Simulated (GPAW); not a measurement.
## Run report: B2H4 (charge −1), property calculation

System: B2H4, charge −1, multiplicity 2.
Method: PBE0/plane waves, UKS, scalar-relativistic datasets (GPAW 26.7.0).

The geometry comes from this level: GFN2-xTB.

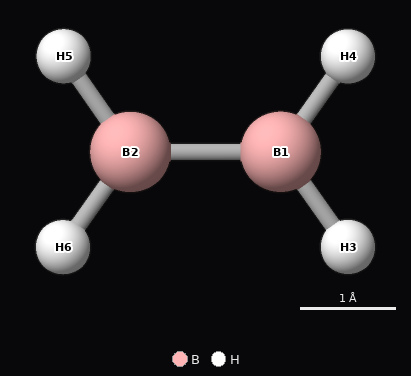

*The structure (ball-and-stick view, seen on its broad side; atoms are numbered from 1 in the order of the input).*

Input file (run.py):
```python
from ase import Atoms
from gpaw import GPAW, PW

atoms = Atoms(["B", "B", "H", "H", "H", "H"],
    positions=[[ -0.171550,  -0.771400,  -0.025300],
               [  0.169320,   0.773700,   0.027330],
               [ -0.580440,  -1.438850,   0.921010],
               [ -0.069910,  -1.485390,  -1.020680],
               [  0.575700,   1.435470,  -0.925390],
               [  0.076890,   1.486470,   1.023030]])
atoms.center(vacuum=5.5)
atoms.set_initial_magnetic_moments([0.5, 0.5, 0.0, 0.0, 0.0, 0.0])

gpaw_calc = GPAW(mode={"name": "pw", "ecut": 500},
                 maxiter=100,
                 charge=-1,
                 xc="PBE0",
                 symmetry="off",
                 occupations={"name": "fermi-dirac", "width": 0.01, "fixmagmom": True},
                 txt="mol.txt")
atoms.calc = gpaw_calc

energy = atoms.get_potential_energy()
print(f"Energy = {energy:.5f} eV")
forces = atoms.get_forces()
print("Forces (eV/Ang)")
for symbol, f in zip(atoms.symbols, forces):
    print(f'{symbol:2} {f[0]:9.4f} {f[1]:9.4f} {f[2]:9.4f}')
print("Moments:", atoms.get_magnetic_moments().round(3))
```

Run on 1 thread of AMD EPYC (Zen 3), 189 GiB of memory available, shared host.

Launched with:
```bash
OMP_NUM_THREADS=1 python run.py
```

The program's output:
```
Energy = -26.46528 eV
Forces (eV/Ang)
B    -0.3618   -1.5857   -0.0635
B     0.3769    1.5615    0.0290
H     0.0196    0.1158    0.0394
H     0.0343    0.1306   -0.0128
H    -0.0287   -0.1109   -0.0110
H    -0.0402   -0.1113    0.0189
Moments: [ 0.065  0.065 -0.004 -0.004 -0.004 -0.004]
```

Summary:

| quantity | value |
| --- | --- |
| outcome | converged |
| energy relative to the program's reference atoms | −26.4653 eV |
| largest force | 1.628 eV/Å |
| wall time | 8 min |
| peak memory | 1.1 GiB |
